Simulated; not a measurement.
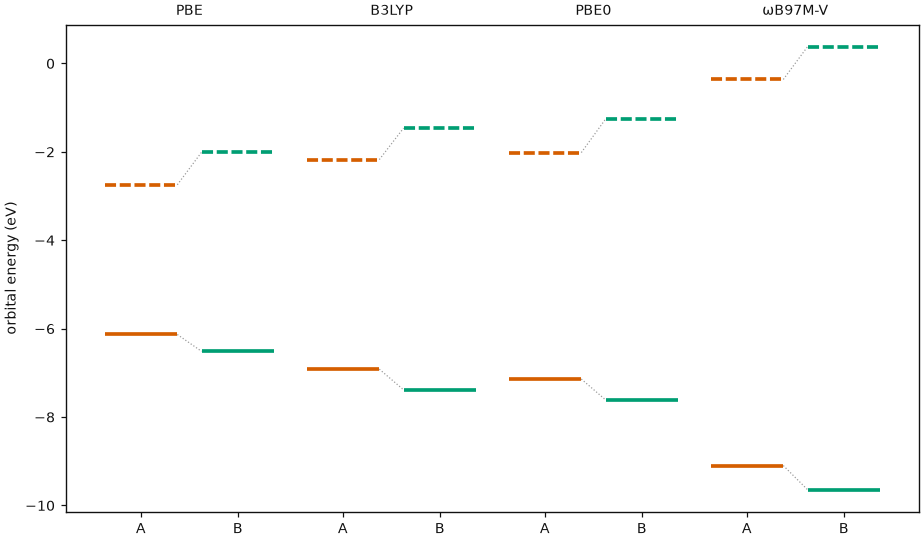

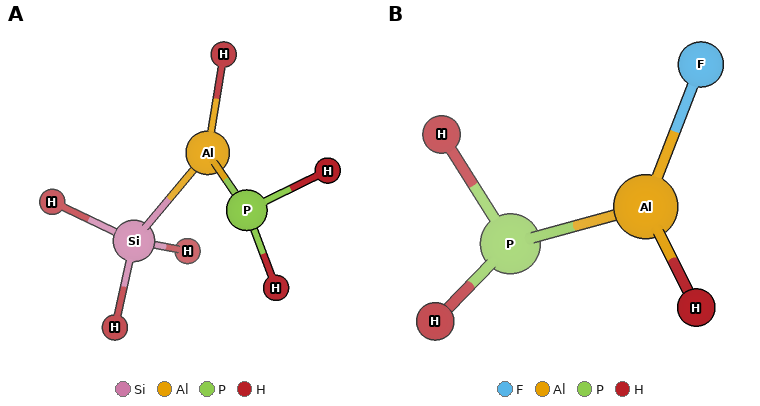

One change: A, AlSiPH₆ (SMILES [SiH3][AlH][PH2]), becomes B, AlPH₃F (SMILES [F][AlH][PH2]). SiH₃ on Al is replaced by F. HOMO (solid) and LUMO (dashed) computed in def2-TZVPP at PBE0-D4/def2-TZVP geometries, both minima by their frequencies, gas phase. Empty levels above zero depend strongly on the basis.

What does the change do to HOMO and LUMO?

PBE: the HOMO falls by 0.38 eV, the LUMO rises by 0.74 eV, and the separation goes from 3.39 to 4.51 eV. B3LYP: the HOMO falls by 0.47 eV, the LUMO rises by 0.71 eV, and the separation goes from 4.74 to 5.92 eV. PBE0: the HOMO falls by 0.47 eV, the LUMO rises by 0.76 eV, and the separation goes from 5.12 to 6.35 eV. ωB97M-V: the HOMO falls by 0.55 eV, the LUMO rises by 0.74 eV, and the separation goes from 8.74 to 10.02 eV.

Do the functionals agree on the effect?

They agree on the direction for both levels; the HOMO shift lies between −0.55 and −0.38 eV and the LUMO shift between 0.71 and 0.76 eV, while the separations themselves differ by up to 5.5 eV between functionals.
